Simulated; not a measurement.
## Electronic structure of C₆H₁₈AsN₃ (As(NMe2)3) in real space

The calculation's input:

```
crystal:
  periodic: [false, false, false]
  atoms:
    - {symbol: As, position_ang: [0.096024, 0.202561, 1.053809]}
    - {symbol: N, position_ang: [1.658457, 0.206853, 0.049396]}
    - {symbol: C, position_ang: [2.861942, -0.225631, 0.721959]}
    - {symbol: C, position_ang: [1.680371, 0.023611, -1.383388]}
    - {symbol: H, position_ang: [3.098846, -1.299036, 0.550100]}
    - {symbol: H, position_ang: [2.767686, -0.072377, 1.809504]}
    - {symbol: H, position_ang: [3.736818, 0.359347, 0.375518]}
    - {symbol: H, position_ang: [0.741972, 0.393655, -1.821598]}
    - {symbol: H, position_ang: [2.515590, 0.596438, -1.832683]}
    - {symbol: H, position_ang: [1.813763, -1.039193, -1.679993]}
    - {symbol: N, position_ang: [-0.806182, 1.381148, -0.106947]}
    - {symbol: C, position_ang: [-2.229094, 1.514822, 0.147203]}
    - {symbol: C, position_ang: [-0.168822, 2.672459, -0.288151]}
    - {symbol: H, position_ang: [-2.461653, 2.181146, 1.007959]}
    - {symbol: H, position_ang: [-2.673953, 0.529456, 0.347233]}
    - {symbol: H, position_ang: [-2.726794, 1.945464, -0.741110]}
    - {symbol: H, position_ang: [0.916356, 2.546591, -0.411144]}
    - {symbol: H, position_ang: [-0.567079, 3.158703, -1.197664]}
    - {symbol: H, position_ang: [-0.342705, 3.372225, 0.559975]}
    - {symbol: N, position_ang: [-0.929630, -1.264866, 0.562417]}
    - {symbol: C, position_ang: [-0.916976, -2.395017, 1.463270]}
    - {symbol: C, position_ang: [-1.251027, -1.598806, -0.805519]}
    - {symbol: H, position_ang: [-1.916407, -2.871671, 1.510547]}
    - {symbol: H, position_ang: [-0.654878, -2.067756, 2.482683]}
    - {symbol: H, position_ang: [-0.192661, -3.184816, 1.163720]}
    - {symbol: H, position_ang: [-1.249852, -0.688053, -1.422086]}
    - {symbol: H, position_ang: [-0.538838, -2.327093, -1.249631]}
    - {symbol: H, position_ang: [-2.261263, -2.050173, -0.865389]}
basis:
  gaussian: {orbitals: def2-TZVP, initial_orbitals: start.molden}
hamiltonian: {xc: pbe0, dispersion: d4}
scf: {omitted_lower_state_checks: [starts]}
output: {orbitals: {seedname: orbitals}}
```

Run with:

```sh
dft run in.yaml --threads 6 --pin off --events-out ev --progress --plain --max-ram 7833MiB
```

Geometry: r2SCAN-D4/def2-SVP.

Level of theory: RKS PBE0-D4/def2-TZVP.

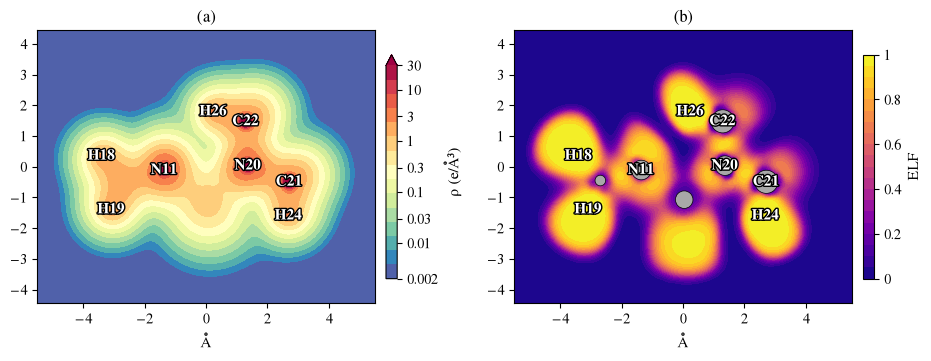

Figure 1. (a) total electron density; (b) ELF on the plane of atoms N20, C21 and H24. Grey discs cover the atomic cores in the ELF map.

> Interpret the plot.

The section cuts through N, H and C sites. C–N (1.44 Å): ρ is about 1.9 e/Å³ halfway; the ELF peaks at about 0.90 between the atoms, as expected for localised, covalent bonding. C–H (1.10 Å): ρ is about 2 e/Å³ halfway; the ELF climbs to about 1 towards the hydrogen, as it does in any bond to H: a covalent bond by its length. The ELF also peaks beside N11, away from the bonds: lone-pair regions.

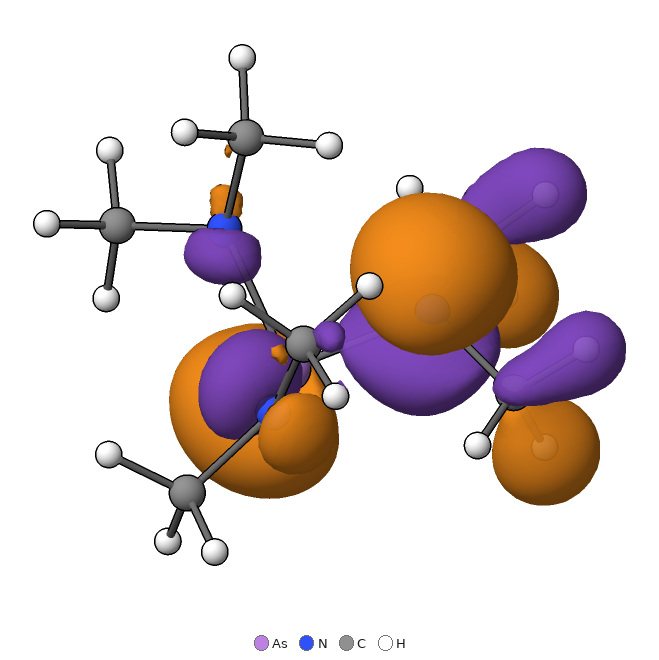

Figure 2. The HOMO−1 at ±0.1 Å⁻³ᐟ² (orange and purple are the two phases), seen at an oblique angle.

> Describe this orbital and give its energy.

It lies mainly on N11 (about 40 %) and As1 (about 20 %). Its energy is −5.90 eV.

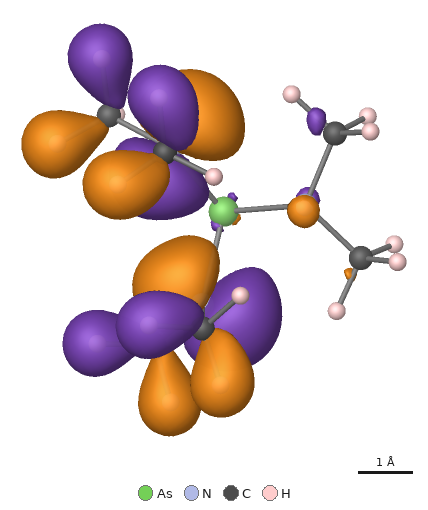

Figure 3. The HOMO at ±0.08 Å⁻³ᐟ² (orange and purple are the two phases), seen at a tilt.

> What is the character of this orbital?

Its weight (Hirshfeld) is mainly on N2 (about 30 %) and N20 (about 30 %). Its energy is −5.79 eV.

Timing: the PBE0-D4/def2-TZVP single point behind this (28 atoms in its input) took 30 s (wall time) on 6 threads of Intel Xeon at 2.5 GHz. The host was shared with other jobs. The program was a development build.
